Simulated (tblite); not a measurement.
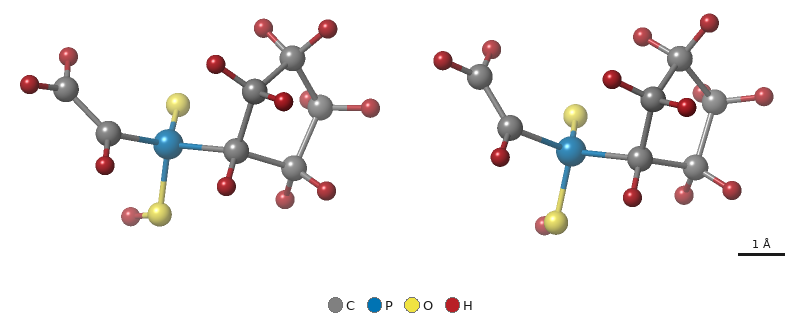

Two geometries of C7H13O2P, drawn at one scale. One is the start of a relaxation, the other its converged end. Style: ball-and-stick. Shown at a tilt.

Computed with GFN2-xTB geometry optimisation, gas phase (tblite). 

Question: Which of the two is the end point?

Answer: The right one is the relaxed one. Over 111 geometry steps the energy falls by 9.68 kcal/mol. An H atom moves most after the best rigid fit: 0.63 Å. Largest moves by element: H 0.63 Å, C 0.42 Å, O 0.29 Å, P 0.17 Å. Among the contacts that change: C–P 1.728 → 1.819 Å, O–P 1.514 → 1.467 Å, C–P 1.815 → 1.844 Å, H–O 0.988 → 0.959 Å. Bond angles that change, for instance: C–P–O 123.2° → 114.9°, P–C–C 114.3° → 108.5°, O–P–C 113.2° → 118.9°. Groups turn about O–P by about 30°. Cost: 1.1 s on 1 thread of Arm Neoverse V1, with other jobs on the host.
